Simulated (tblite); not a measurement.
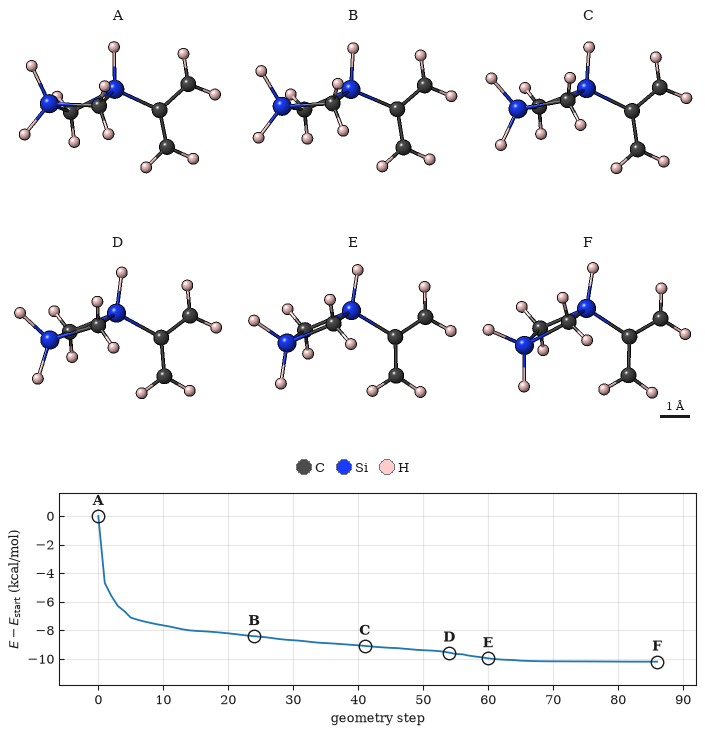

Frames of a relaxation of C₅H₁₁Si₂ (multiplicity 2), marked on the history of the run. The picture is a ball-and-stick view, seen at a tilt.

These are results of tblite 0.8.0, GFN2-xTB geometry optimisation, gas phase, not measurements. 

Describe the path.

Answer. The largest move after the best rigid fit is that of an H atom, 1.43 Å. Largest moves by element: H 1.43 Å, Si 0.55 Å, C 0.39 Å. Some distances before and after: C–C 1.462 → 1.376 Å, C–Si 1.847 → 1.895 Å, C–C 1.331 → 1.378 Å, H–Si 1.500 → 1.469 Å. Bond angles that change, for instance: Si–C–Si 85.5° → 92.0°, Si–C–Si 85.7° → 92.0°, C–C–Si 123.8° → 118.5°. Over 86 geometry steps the energy falls by 10.2 kcal/mol. Cost: 0.72 s on 1 thread of Arm Neoverse V1, with other jobs on the host. From step 0 to 24: an H atom moves most (0.29 Å), energy −8.41 kcal/mol. From step 24 to 41: an H atom moves most (0.38 Å), energy −0.68 kcal/mol. From step 41 to 54: an H atom moves most (0.35 Å), energy −0.47 kcal/mol. From step 54 to 60: an H atom moves most (0.34 Å), energy −0.40 kcal/mol. From step 60 to 86: H atoms move most (0.32 Å), energy −0.23 kcal/mol.

```
step  E − E(0), kcal/mol
   0                0.00
   1               -4.69
   2               -5.58
   3               -6.29
   4               -6.65
   5               -7.11
   6               -7.25
   7               -7.37
   8               -7.47
   9               -7.57
  10               -7.65
  14               -8.00
  18               -8.12
  22               -8.31
  26               -8.50
  30               -8.69
  34               -8.87
  38               -8.98
  42               -9.13
  46               -9.24
  50               -9.39
  54               -9.56
  58               -9.83
  62              -10.04
  66              -10.14
  70              -10.17
  74              -10.17
  78              -10.18
  82              -10.19
  86              -10.19
```
